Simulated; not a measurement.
**A two-dimensional sheet of Ge of the honeycomb type: a line through an energy map**

Aim: follow the energy of a two-dimensional sheet of Ge of the honeycomb type (2 atoms in the cell) along one coordinate, lattice constant a of the sheet (both vectors scaled alike), with the other held at buckling: height of Ge1 above Ge2 = 0.143 Å.

Computed with an electronic-structure code (DFT LDA, scalar-relativistic, plane waves, PAW, unless a step's input says otherwise).

29 further runs of the same task are left out: 29 set aside as unsound or not needed.

## (1) The structure to begin with

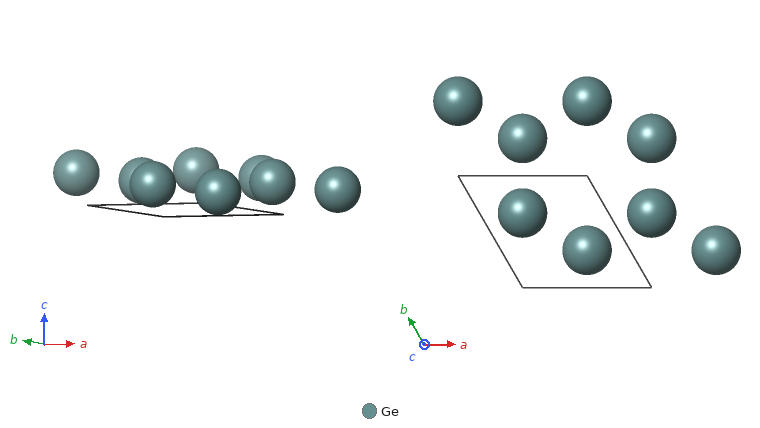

Start, viewed from the side (left, normal up) and from above (right); germanium teal; 2×2 surface cells, with atoms on the cell's edges repeated; the outline under the slab is one cell, and the vacuum is left out.

As a file:

```cif
data_structure
_symmetry_space_group_name_H-M 'P-3m1'
_symmetry_Int_Tables_number 164
_cell_length_a 3.7040
_cell_length_b 3.7040
_cell_length_c 28.0000
_cell_angle_alpha 90.000
_cell_angle_beta 90.000
_cell_angle_gamma 120.000
_cell_volume 332.68
loop_
_atom_site_label
_atom_site_type_symbol
_atom_site_symmetry_multiplicity
_atom_site_Wyckoff_symbol
_atom_site_fract_x
_atom_site_fract_y
_atom_site_fract_z
_atom_site_occupancy
Ge1 Ge 2 d 0.33333 0.66667 0.50255 1
```

This is the geometry of the first run shown, built on a cell relaxed beforehand with the same method.

## (2) What is varied

Atoms count from 1 in the order of the input.

The lattice constant and the buckling of a sheet are varied, nothing relaxed.

The axes are (1) lattice constant a of the sheet (both vectors scaled alike): 8 values from 3.704 to 4.149 Å; (2) buckling: height of Ge1 above Ge2: 8 values from 0.000 to 1.000 Å.

Nothing else is relaxed. Points are written as (first, second).

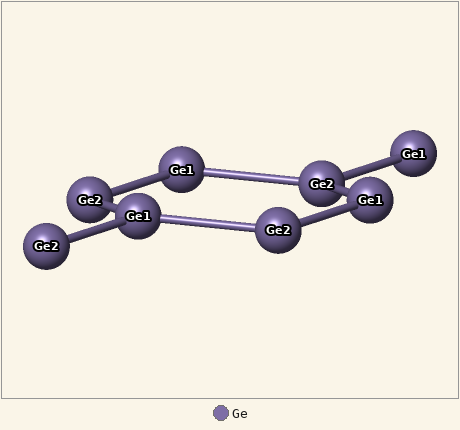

The geometry at (3.704 Å, 0.143 Å).

## (3) Point (3.704 Å, 0.143 Å)

Along c the cell is not periodic, so the sheet has no images above or below.

Input file input.yaml:

```yaml
crystal:
  lattice:
    - [3.704, 0.0, 0.0]
    - [-1.852, 3.2077580956, 0.0]
    - [0.0, 0.0, 28.0]
  atoms:
    - { symbol: Ge, position: [0.3333333333, 0.6666666667, 0.5025535714] }
    - { symbol: Ge, position: [0.6666666667, 0.3333333333, 0.4974464286] }
  periodic: [true, true, false]
basis:
  ecutwfc: 420
kpoints:
  mp_grid: { grid: [12, 12, 1] }
hamiltonian:
  xc: lda
scf:
  occupations: { method: gaussian, width: 0.1 }
output:
  forces: true
  stress: true
  eigenvalues: true
```

Run with:

```console
$ dft run input.yaml --threads 1 --pin off --max-ram 3072MiB --backend cpu --events-out ev --progress --plain --runs-dir out
```

Standard output (excerpt; [...] marks lines left out):

```text
Warning: RAYON_NUM_THREADS=1 ignored (pool sized by the plan → 1); use --threads N
[...]
Pseudopotentials: kind: paw
Pseudopotential: Ge, paw, valence charge 14, recommended cutoff 420 eV (normal), Ge.paw
Functional definition: SPW92
[...]
Crystal: 2 atoms, lattice volume = 332.683 Å³
Basis set: ecut = 420 eV, 6525 PW (Γ)
Bands: 18, of which v1, the nominal top of the filled ones, is band 14 counted from 1 (13 counted from 0)
Symmetry: 12 space group operations
Space group: P-3m1 (ITA 164), of the structure as read, at distance tolerance 6.9e-5 Å
k-points: 19 of 144
[...]
SCF iter   1: F=—  HF=-8429.433957 eV  |F-HF|=—  |Δ(HF+E_count)|=         —  Δρ=1.50e-3  dr2=4.86e-3  ethr=1.77e-3  ⟨swp⟩=8.7  Hψ=2140  notcnv=0
[...]
SCF iter   6: F=-8429.434539 eV  HF=-8429.434539 eV  |F-HF|=7.05e-9  |Δ(HF+E_count)|=   2.90e-7  Δρ=7.02e-7  dr2=1.11e-9  ethr=2.89e-10  ⟨swp⟩=9.7  Hψ=2056  notcnv=0
[...]
SCF converged after 6 iterations
Free energy (F): -8429.434539 eV
[...]
E sigma→0 (E₀):  -8429.433756 eV
Entropy (-TS):   -0.001567 eV (-0.784 meV/atom)
Fermi energy:    -4.472013 eV
[...]
--- Forces (eV/Å), atoms counted from 1 ---
  atom   1  Ge     0.00000000     0.00000000     0.53533279
  atom   2  Ge     0.00000000    -0.00000000    -0.53533279
[...]
--- 2D stress c σ (N/m, compression-positive) ---
       11.519596      -0.000000       0.000000
        0.000000      11.519596       0.000000
        0.000000       0.000000       0.000000
  P = ½ c Tr σ = 11.5196 N/m
--- Band table (eV; the first three rows and the last of 19) ---
  k-point 0: bands = ["-29.9477", "-29.8975", "-29.8975", "-29.8031", "-29.8031", "-29.5666", "-29.5666", "-29.4538", "-29.4538", "-29.4092", "-18.0009", "-8.3814", "-5.7318", "-5.7318", "-3.0136", "-1.6501", "-0.5596", "-0.5596"]
[...]
  ° read free of the cell's end (the report's vacuum.weakly_bound_levels)
```

Wall time 5.3 s (1 thread of Arm Neoverse V2, shared host); peak memory 0.44 GiB.

From the log: work function 4.47 eV.

## (4) Changed: n_extra_bands 8

input.yaml: that of step 3 with these lines changed.

```diff
@@ -17,5 +17,6 @@
   occupations: { method: gaussian, width: 0.1 }
+  n_extra_bands: 8
 output:
   forces: true
+  eigenvalues: true
   stress: true
-  eigenvalues: true
```

Run with:

```console
$ dft run input.yaml --threads 1 --pin off --max-ram 3072MiB --backend cpu --events-out ev --progress --plain --runs-dir out
```

Standard output (excerpt; [...] marks lines left out):

```text
Warning: RAYON_NUM_THREADS=1 ignored (pool sized by the plan → 1); use --threads N
scf.n_extra_bands = 8 over 14 filled bands (N_el = 28.0): the run solves 22 bands
[...]
Pseudopotentials: kind: paw
Pseudopotential: Ge, paw, valence charge 14, recommended cutoff 420 eV (normal), Ge.paw
Functional definition: SPW92
[...]
Crystal: 2 atoms, lattice volume = 332.683 Å³
Basis set: ecut = 420 eV, 6525 PW (Γ)
Bands: 22, of which v1, the nominal top of the filled ones, is band 14 counted from 1 (13 counted from 0)
Symmetry: 12 space group operations
Space group: P-3m1 (ITA 164), of the structure as read, at distance tolerance 6.9e-5 Å
k-points: 19 of 144
[...]
SCF iter   1: F=—  HF=-8429.434016 eV  |F-HF|=—  |Δ(HF+E_count)|=         —  Δρ=1.49e-3  dr2=4.68e-3  ethr=1.77e-3  ⟨swp⟩=8.8  Hψ=2704  notcnv=0  defer=13
[...]
SCF iter   6: F=-8429.434539 eV  HF=-8429.434539 eV  |F-HF|=7.23e-9  |Δ(HF+E_count)|=   2.36e-7  Δρ=6.34e-7  dr2=1.12e-9  ethr=3.30e-10  ⟨swp⟩=15.7  Hψ=3003  notcnv=0
[...]
SCF converged after 6 iterations
Free energy (F): -8429.434539 eV
[...]
E sigma→0 (E₀):  -8429.433756 eV
Entropy (-TS):   -0.001567 eV (-0.784 meV/atom)
Fermi energy:    -4.472009 eV
[...]
--- Forces (eV/Å), atoms counted from 1 ---
  atom   1  Ge     0.00000000     0.00000000     0.53533228
  atom   2  Ge    -0.00000000    -0.00000000    -0.53533228
[...]
--- 2D stress c σ (N/m, compression-positive) ---
       11.519606      -0.000000       0.000000
        0.000000      11.519606       0.000000
        0.000000       0.000000       0.000000
  P = ½ c Tr σ = 11.5196 N/m
--- Band table (eV; the first three rows and the last of 19) ---
  k-point 0: bands = ["-29.9477", "-29.8976", "-29.8976", "-29.8032", "-29.8032", "-29.5667", "-29.5667", "-29.4539", "-29.4539", "-29.4093", "-18.0009", "-8.3814", "-5.7318", "-5.7318", "-3.0136", "-1.6501 (-1.6501°)", "-0.5596 (-0.5596°)", "-0.5596 (-0.5596°)", "-0.2916 (-0.2969°)", [...]
  ° read free of the cell's end (the report's vacuum.weakly_bound_levels)
```

Run time: 6.7 s. Hardware: 1 thread of Arm Neoverse V2, shared host; peak memory 0.46 GiB.

| run | ending | energy change | gap (eV) | force (eV/Å) | cycles | time |
| --- | --- | --- | --- | --- | --- | --- |
| step 3 | converged | 0 | 0.00 | 0.54 | 6 | 5.3 s |
| variant | converged | 0.0 meV/atom | 0.00 | 0.54 | 6 | 6.7 s |

Energy and cycle count are those of the reference, so the change (band count) left the result and the number of cycles as they were.

## (5) The run at (3.768 Å, 0.143 Å)

input.yaml: that of step 3 with these lines changed.

```diff
@@ -2,4 +2,4 @@
   lattice:
-    - [3.704, 0.0, 0.0]
-    - [-1.852, 3.2077580956, 0.0]
+    - [3.768, 0.0, 0.0]
+    - [-1.884, 3.2631837215, 0.0]
     - [0.0, 0.0, 28.0]
```

Run with:

```console
$ dft run input.yaml --threads 1 --pin off --max-ram 3072MiB --backend cpu --events-out ev --progress --plain --runs-dir out
```

Standard output (excerpt; [...] marks lines left out):

```text
[...]
SCF converged after 6 iterations
Free energy (F): -8429.685688 eV
[...]
E sigma→0 (E₀):  -8429.684904 eV
Entropy (-TS):   -0.001567 eV (-0.784 meV/atom)
Fermi energy:    -4.511935 eV
[...]
--- Forces (eV/Å), atoms counted from 1 ---
  atom   1  Ge     0.00000000     0.00000000     0.45546579
  atom   2  Ge    -0.00000000    -0.00000000    -0.45546579
[...]
--- 2D stress c σ (N/m, compression-positive) ---
        8.030000      -0.000000       0.000000
       -0.000000       8.030000       0.000000
        0.000000       0.000000       0.000000
  P = ½ c Tr σ = 8.0300 N/m
--- Band table (eV; the first three rows and the last of 19) ---
  k-point 0: bands = ["-29.9571", "-29.9135", "-29.9135", "-29.8286", "-29.8286", "-29.6159", "-29.6159", "-29.5219", "-29.5219", "-29.4811", "-17.7890", "-8.2483", "-5.8783", "-5.8783", "-3.6267", "-1.6302", "-0.7698", "-0.7698"]
[...]
  ° read free of the cell's end (the report's vacuum.weakly_bound_levels)
```

It took 5.3 s on 1 thread of Arm Neoverse V2, shared host; peak memory 0.45 GiB.

Read from this run: work function 4.51 eV.

## (6) Grid point (3.831 Å, 0.143 Å)

input.yaml: that of step 5 with these lines changed.

```diff
@@ -2,4 +2,4 @@
   lattice:
-    - [3.768, 0.0, 0.0]
-    - [-1.884, 3.2631837215, 0.0]
+    - [3.831, 0.0, 0.0]
+    - [-1.9155, 3.3177433219, 0.0]
     - [0.0, 0.0, 28.0]
```

Run with:

```console
$ dft run input.yaml --threads 1 --pin off --max-ram 3072MiB --backend cpu --events-out ev --progress --plain --runs-dir out
```

Standard output (excerpt; [...] marks lines left out):

```text
Warning: RAYON_NUM_THREADS=1 ignored (pool sized by the plan → 1); use --threads N
[...]
Pseudopotentials: kind: paw
Pseudopotential: Ge, paw, valence charge 14, recommended cutoff 420 eV (normal), Ge.paw
Functional definition: SPW92
[...]
Crystal: 2 atoms, lattice volume = 355.888 Å³
Basis set: ecut = 420 eV, 6945 PW (Γ)
Bands: 18, of which v1, the nominal top of the filled ones, is band 14 counted from 1 (13 counted from 0)
Symmetry: 12 space group operations
Space group: P-3m1 (ITA 164), of the structure as read, at distance tolerance 7.1e-5 Å
k-points: 19 of 144
[...]
SCF iter   1: F=—  HF=-8429.852501 eV  |F-HF|=—  |Δ(HF+E_count)|=         —  Δρ=1.42e-3  dr2=3.80e-3  ethr=1.77e-3  ⟨swp⟩=9.1  Hψ=2141  notcnv=0
[...]
SCF iter   6: F=-8429.855316 eV  HF=-8429.855316 eV  |F-HF|=5.21e-9  |Δ(HF+E_count)|=   2.87e-8  Δρ=9.53e-7  dr2=2.84e-9  ethr=3.57e-10  ⟨swp⟩=12.4  Hψ=2044  notcnv=0
[...]
SCF converged after 6 iterations
Free energy (F): -8429.855316 eV
[...]
E sigma→0 (E₀):  -8429.854532 eV
Entropy (-TS):   -0.001567 eV (-0.784 meV/atom)
Fermi energy:    -4.546851 eV
[...]
--- Forces (eV/Å), atoms counted from 1 ---
  atom   1  Ge    -0.00000000     0.00000000     0.39843188
  atom   2  Ge    -0.00000000    -0.00000000    -0.39843188
[...]
--- 2D stress c σ (N/m, compression-positive) ---
        5.178034       0.000000       0.000000
       -0.000000       5.178034       0.000000
        0.000000       0.000000       0.000000
  P = ½ c Tr σ = 5.1780 N/m
--- Band table (eV; the first three rows and the last of 19) ---
  k-point 0: bands = ["-29.9719", "-29.9350", "-29.9350", "-29.8576", "-29.8576", "-29.6667", "-29.6667", "-29.5877", "-29.5877", "-29.5501", "-17.5866", "-8.1233", "-6.0033", "-6.0033", "-4.1930", "-1.6112", "-0.9615", "-0.9615"]
[...]
  ° read free of the cell's end (the report's vacuum.weakly_bound_levels)
```

Wall time 5.6 s (1 thread of Arm Neoverse V2, shared host); peak memory 0.45 GiB.

From the log: work function 4.55 eV.

(Part 1 of 2 ends here.)
